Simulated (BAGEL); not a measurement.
# CH6ClSi2 (SMILES C[Si]([SiH3])Cl) at UHF/6-31G(d) (density fitting with cc-pvqz-jkfit, spherical functions)

What is the vertical doublet–quartet gap of CH6ClSi2 at UHF/6-31G* (density fitting with cc-pvqz-jkfit, spherical functions)? 

Program for the calculation: BAGEL 1.2.2.

### 1 The molecule

The species is CH6ClSi2 (10 atoms), meant as a doublet with charge 0. As SMILES, `C[Si]([SiH3])Cl`. Geometry: relaxed at PBE0-D4/def2-TZVP.

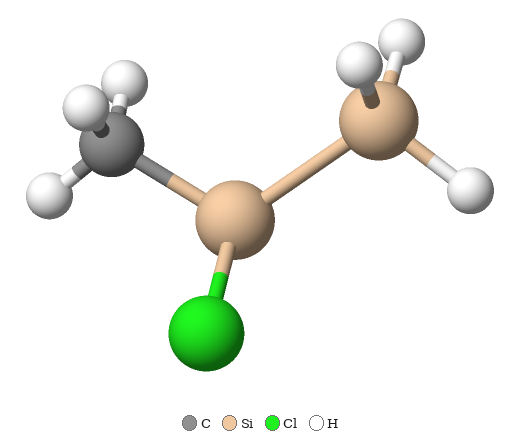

Viewed from a chosen angle; carbon grey, silicon light orange, chlorine green, hydrogen white.

### 2 The energy at UHF/6-31G(d) (density fitting with cc-pvqz-jkfit, spherical functions)

The input, calc.json:

```json
{ "bagel": [

{
  "title": "molecule",
  "basis": "6-31gs.json",
  "df_basis": "cc-pvqz-jkfit",
  "angstrom": true,
  "geometry": [
    { "atom": "C", "xyz": [      -0.817600,       1.375900,      -0.759000 ] },
    { "atom": "Si", "xyz": [      -0.393400,      -0.447400,      -0.745400 ] },
    { "atom": "Si", "xyz": [       1.253500,      -1.073900,       0.791400 ] },
    { "atom": "Cl", "xyz": [      -2.123100,      -1.512600,      -0.330000 ] },
    { "atom": "H", "xyz": [       0.078700,       1.966200,      -0.965000 ] },
    { "atom": "H", "xyz": [      -1.223500,       1.680800,       0.209700 ] },
    { "atom": "H", "xyz": [      -1.561600,       1.592100,      -1.528300 ] },
    { "atom": "H", "xyz": [       1.490500,      -2.535600,       0.676400 ] },
    { "atom": "H", "xyz": [       0.871400,      -0.750900,       2.195100 ] },
    { "atom": "H", "xyz": [       2.508200,      -0.345800,       0.457800 ] }
  ]
},

{
  "title": "uhf",
  "nopen": 1
},

{
  "title": "print",
  "file": "orbitals.molden",
  "orbitals": true
}

]}
```

The basis set 6-31G* is read from a file made from the Basis Set Exchange's data (not shown).

Started as:

```sh
$ BAGEL_NUM_THREADS=1 BAGEL calc.json > calc.out
```

Output:

```text
* using 1 threads per process

  ===============================================================
  ===============================================================

  *** Geometry ***

  { "atom" : "C", "xyz" : [     -1.545040,      2.600074,     -1.434302 ] },
  { "atom" : "Si", "xyz" : [     -0.743418,     -0.845463,     -1.408602 ] },
  { "atom" : "Si", "xyz" : [      2.368772,     -2.029377,      1.495529 ] },
  { "atom" : "Cl", "xyz" : [     -4.012078,     -2.858400,     -0.623610 ] },
  { "atom" : "H", "xyz" : [      0.148721,      3.715580,     -1.823586 ] },
  { "atom" : "H", "xyz" : [     -2.312080,      3.176252,      0.396276 ] },
  { "atom" : "H", "xyz" : [     -2.950996,      3.008633,     -2.888068 ] },
  { "atom" : "H", "xyz" : [      2.816637,     -4.791590,      1.278211 ] },
  { "atom" : "H", "xyz" : [      1.646707,     -1.418995,      4.148138 ] },
  { "atom" : "H", "xyz" : [      4.739811,     -0.653467,      0.865117 ] },

  Number of auxiliary basis functions:      856

  Since a DF basis is specified, we compute 2- and 3-index integrals:
    o Being stored without compression. Storage requirement is 0.044 GB

  Number of basis functions:       80
  Number of electrons      :       57

    * METHOD: MOLECULE                             0.64

  *** Open-shell HF ***

  === Nuclear Repulsion ===
   257.3895750347

      * DIIS with orbital gradients will be used.

  === UHF iteration (6-31gs.json) ===
      0      -1078.57237150          0.02240596           0.27
      1      -1078.67175160          0.00896988           0.26
      2      -1078.68691049          0.00364526           0.25
      3      -1078.68969968          0.00099108           0.25
      4      -1078.69028583          0.00024678           0.30
      5      -1078.69034946          0.00012334           0.26
      6      -1078.69037661          0.00003565           0.25
      7      -1078.69038118          0.00001425           0.25
      8      -1078.69038223          0.00000422           0.25
      9      -1078.69038231          0.00000165           0.25
     10      -1078.69038232          0.00000062           0.25
     11      -1078.69038232          0.00000021           0.25
     12      -1078.69038232          0.00000010           0.25
     13      -1078.69038232          0.00000004           0.25
     14      -1078.69038232          0.00000002           0.25
     15      -1078.69038232          0.00000001           0.26
    * SCF iteration converged.

    * S^2 (UHF) is 0.7554

    * Permanent dipole moment:
           (   -0.597817,    -0.697402,     0.130869) a.u.

    * METHOD: UHF                                  4.32

    * METHOD: PRINT                                0.01

  ===============================================================
```

Run time: 5.4 s. Hardware: 1 thread of Intel Xeon 6975P-C (Granite Rapids), shared host; peak memory 0.19 GiB.

### 3 The quartet, same level

Changes to calc.json since step 2:

```diff
@@ -6,3 +6,3 @@
   "df_basis": "cc-pvqz-jkfit",
-  "angstrom": true,
+  "angstrom": "true",
   "geometry": [
@@ -23,3 +23,3 @@
   "title": "uhf",
-  "nopen": 1
+  "nopen": 3
 },
@@ -29,3 +29,3 @@
   "file": "orbitals.molden",
-  "orbitals": true
+  "orbitals": "true"
 }
```

The basis set 6-31G* is read from a file made from the Basis Set Exchange's data (not shown).

Started as:

```sh
$ BAGEL_NUM_THREADS=1 BAGEL calc.json > calc.out
```

Output:

```text
* using 1 threads per process

  ===============================================================
  ===============================================================

  *** Geometry ***

  { "atom" : "C", "xyz" : [     -1.545040,      2.600074,     -1.434302 ] },
  { "atom" : "Si", "xyz" : [     -0.743418,     -0.845463,     -1.408602 ] },
  { "atom" : "Si", "xyz" : [      2.368772,     -2.029377,      1.495529 ] },
  { "atom" : "Cl", "xyz" : [     -4.012078,     -2.858400,     -0.623610 ] },
  { "atom" : "H", "xyz" : [      0.148721,      3.715580,     -1.823586 ] },
  { "atom" : "H", "xyz" : [     -2.312080,      3.176252,      0.396276 ] },
  { "atom" : "H", "xyz" : [     -2.950996,      3.008633,     -2.888068 ] },
  { "atom" : "H", "xyz" : [      2.816637,     -4.791590,      1.278211 ] },
  { "atom" : "H", "xyz" : [      1.646707,     -1.418995,      4.148138 ] },
  { "atom" : "H", "xyz" : [      4.739811,     -0.653467,      0.865117 ] },

  Number of auxiliary basis functions:      856

  Since a DF basis is specified, we compute 2- and 3-index integrals:
    o Being stored without compression. Storage requirement is 0.044 GB

  Number of basis functions:       80
  Number of electrons      :       57

    * METHOD: MOLECULE                             0.64

  *** Open-shell HF ***

  === Nuclear Repulsion ===
   257.3895750347

      * DIIS with orbital gradients will be used.

  === UHF iteration (6-31gs.json) ===
      0      -1078.32078238          0.01967457           0.29
      1      -1078.42089083          0.00897880           0.26
      2      -1078.44092572          0.00401437           0.26
      3      -1078.44634376          0.00157481           0.25
      4      -1078.44920417          0.00078121           0.27
      5      -1078.45059854          0.00041643           0.26
      6      -1078.45120199          0.00024295           0.25
      7      -1078.45143858          0.00014577           0.25
      8      -1078.45159525          0.00008198           0.25
      9      -1078.45164346          0.00005707           0.25
[... 15 lines of this table left out ...]
     25      -1078.45168516          0.00000003           0.25
     26      -1078.45168516          0.00000002           0.25
     27      -1078.45168516          0.00000001           0.25
     28      -1078.45168516          0.00000001           0.25
    * SCF iteration converged.

    * S^2 (UHF) is 3.7600

    * Permanent dipole moment:
           (   -0.820515,    -0.723193,    -0.388155) a.u.

    * METHOD: UHF                                  7.65

    * METHOD: PRINT                                0.01

  ===============================================================
```

It took 8.7 s on 1 thread of Intel Xeon 6975P-C (Granite Rapids), shared host; peak memory 0.19 GiB.

### 4 Summary of results

At UHF/6-31G* (density fitting with cc-pvqz-jkfit, spherical functions):

| quantity | value |
| --- | --- |
| doublet: total energy | -1078.69038 Eh |
| doublet: dipole moment | 2.36 D |
| doublet: ⟨S²⟩ | 0.755 |
| quartet: total energy | -1078.45169 Eh |
| quartet: dipole moment | 2.95 D |
| quartet: ⟨S²⟩ | 3.760 |
| vertical energy of the quartet above the doublet | 6.495 eV |

At this shape the quartet lies 6.50 eV (150 kcal/mol) above the doublet.
